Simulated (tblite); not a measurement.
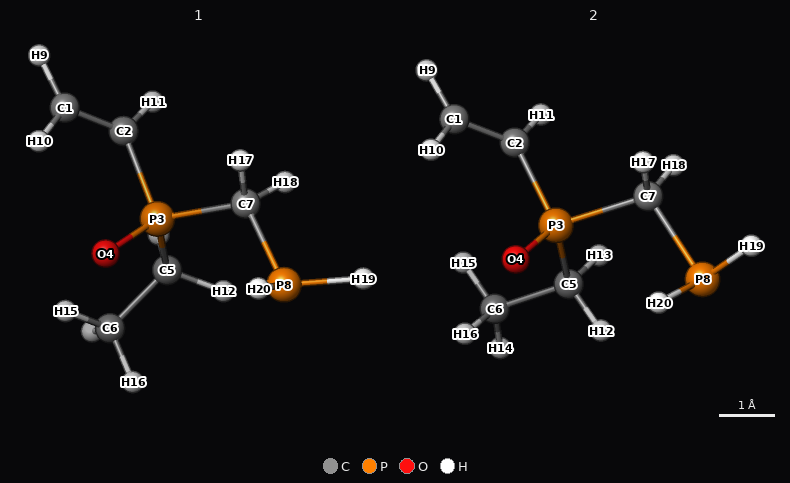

Two geometries of C5H12OP2, drawn at one scale. One is the start of a relaxation, the other its converged end. A ball-and-stick model, seen at a tilt.

Method: GFN2-xTB geometry optimisation, gas phase in tblite. 

Which of the two is the end point?

Structure 2 is the relaxed one. The largest moves after the best rigid fit, 1.49 Å, are those of H15 and H16. Largest moves by element: H 1.49 Å, P 0.68 Å, O 0.44 Å, C 0.44 Å. Some distances before and after: P8–H19 1.466 → 1.394 Å, P8–H20 1.453 → 1.392 Å, P3–C7 1.795 → 1.846 Å, C6–H16 1.131 → 1.089 Å. Bond angles that change, for instance: H19–P8–H20 111.8° → 92.5°, C7–P8–H20 109.5° → 94.7°, C7–P8–H19 107.4° → 95.6°. Groups turn about P3–C5 by about 50°, C5–C6 by about 40°. The energy falls by 116.6 kJ/mol in 144 geometry steps.

The GFN2-xTB geometry optimisation behind this (20 atoms in its input) took 1 s (wall time) on one thread of Arm Neoverse V2, with a peak memory of 0.18 GiB. The host was shared, so the time is rough.
